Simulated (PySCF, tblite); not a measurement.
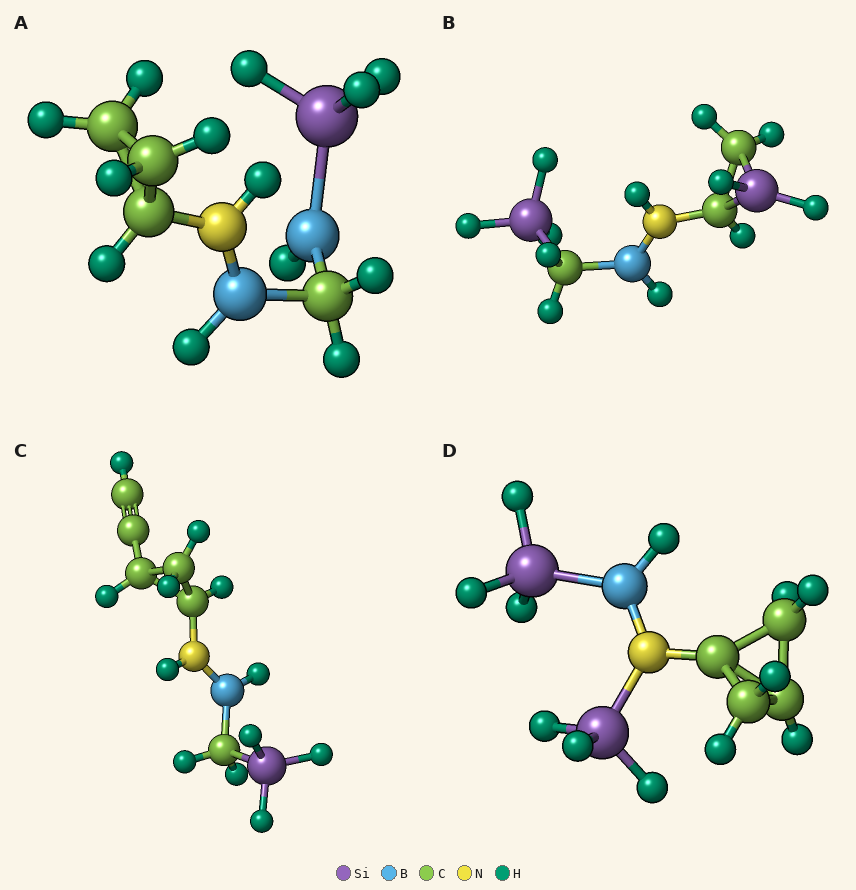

Simulated data, not a measurement (program: PySCF and tblite).

```xyz
20
charge 0, multiplicity 1
Si    3.1243   -0.7080   -0.3991
B     1.2256   -0.9053    0.0384
N     0.2660    0.1039   -0.1607
Si    0.5450    1.7435   -0.7423
C    -1.0774   -0.1773    0.1547
C    -1.8866   -1.4245    0.0065
C    -2.3833   -0.1249   -0.5562
C    -2.1836    0.6761    0.6959
H     3.8079    0.4196    0.2635
H     3.9419   -1.8798   -0.0381
H     3.4142   -0.5136   -1.8341
H     0.8187   -1.9112    0.5025
H     1.8273    1.7571   -1.4291
H     0.5177    2.6425    0.4165
H    -0.5546    2.0635   -1.6576
H    -1.5267   -2.1706   -0.6914
H    -2.3809   -1.8456    0.8766
H    -2.7200    0.1475   -1.5322
H    -2.0846    1.7502    0.5972
H    -2.6963    0.3673    1.6020
```

Question: Which picture belongs to the input above?

Answer: D. The file holds C4H12BNSi2, `[SiH3]BN([SiH3])[C@]12C[C@H]1C2`.

Wall time: PySCF (20 atoms), 74 s, on one thread of Arm Neoverse N1. The hosts were shared with other jobs, which can slow a run.
